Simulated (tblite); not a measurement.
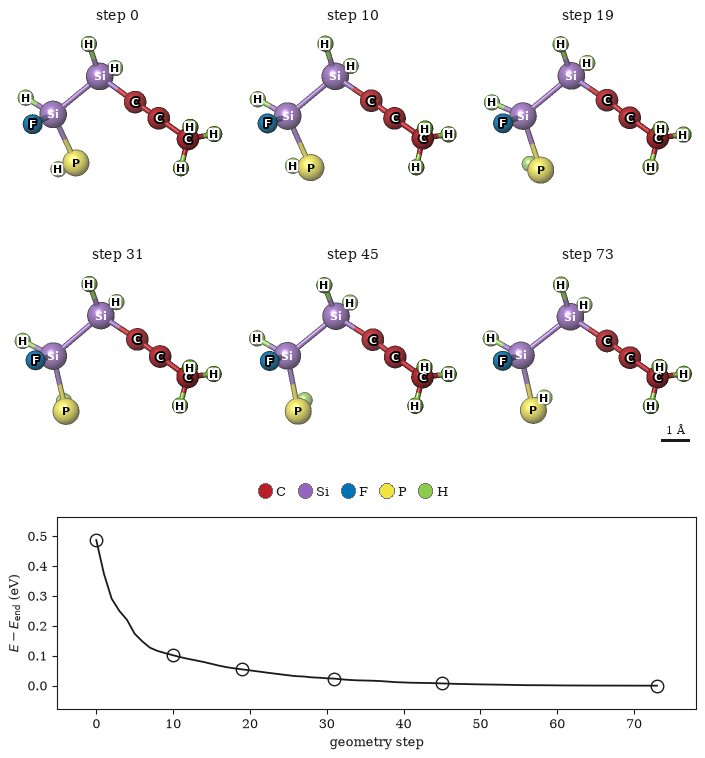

Frames of a relaxation of C3H7FPSi2 (multiplicity 2), marked on the history of the run. Style: ball-and-stick. Shown at a tilt.

The calculation used tblite, GFN2-xTB geometry optimisation, gas phase. 

Describe the path.

Answer. The atom that moves furthest after the best rigid fit is an H atom (0.71 Å). By element the largest moves are H 0.71 Å, P 0.56 Å, Si 0.11 Å, C 0.10 Å, F 0.10 Å. Some distances before and after: Si–Si 2.246 → 2.334 Å, F–Si 1.691 → 1.622 Å, P–Si 2.157 → 2.206 Å, C–C 1.492 → 1.444 Å. Among the angles between lasting bonds that change: Si–P–H 108.1° → 93.1°, Si–Si–P 106.4° → 116.2°, F–Si–H 108.3° → 100.4°. Among other motions, groups turn about P–Si by about 60°. The energy falls by 0.487 eV in 73 geometry steps. The run took 0.62 s on 1 thread of Arm Neoverse V1 (shared host). From step 0 to 10: the P atom moves most (0.18 Å), energy −0.385 eV. From step 10 to 19: the P atom moves most (0.21 Å), energy −0.047 eV. From step 19 to 31: the P atom moves most (0.19 Å), energy −0.031 eV. From step 31 to 45: an H atom moves most (0.22 Å), energy −0.016 eV. From step 45 to 73: an H atom moves most (0.21 Å), energy −0.008 eV.
